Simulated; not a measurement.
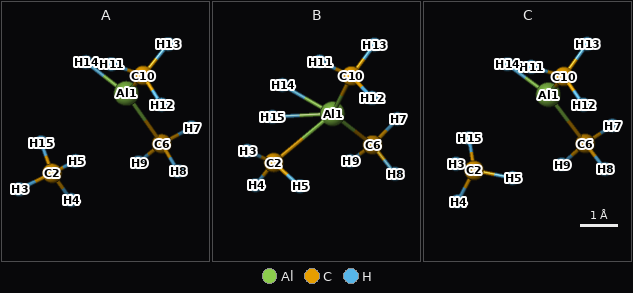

3 geometries from a converged minimum-energy path of C3H11Al, made up at the start of C3H9Al and H2, shuffled. A ball-and-stick model, seen from a free direction.

All numbers below come from RKS BLYP-D4/6-31G* in the program. Settings: 7 movable images; climbing image; force threshold 0.05 eV/Å; iteration limit 60; starting path through a guess of the saddle point.

### Which of them lies highest in energy?

B. In order along the path, whose images run from 0 to 8: B (image 4, +25.9 kcal/mol), C (image 6, −8.7 kcal/mol), A (image 8, −8.9 kcal/mol). Breaking: Al1–C2 (1.98 → 2.19 at the top → 3.15 Å), H14–H15 (0.75 → 1.06 at the top → 2.75 Å). Forming: Al1–H14 (3.30 → 1.78 at the top → 1.61 Å), C2–H15 (3.06 → 1.51 at the top → 1.10 Å).

Limits of the set-up: the start holds two separate molecules, 2.9 Å apart at their closest, whose relative position is a soft coordinate.

The run took 7.5 min on 2 threads of Arm Neoverse N1, on a shared host, peak memory 0.14 GiB.
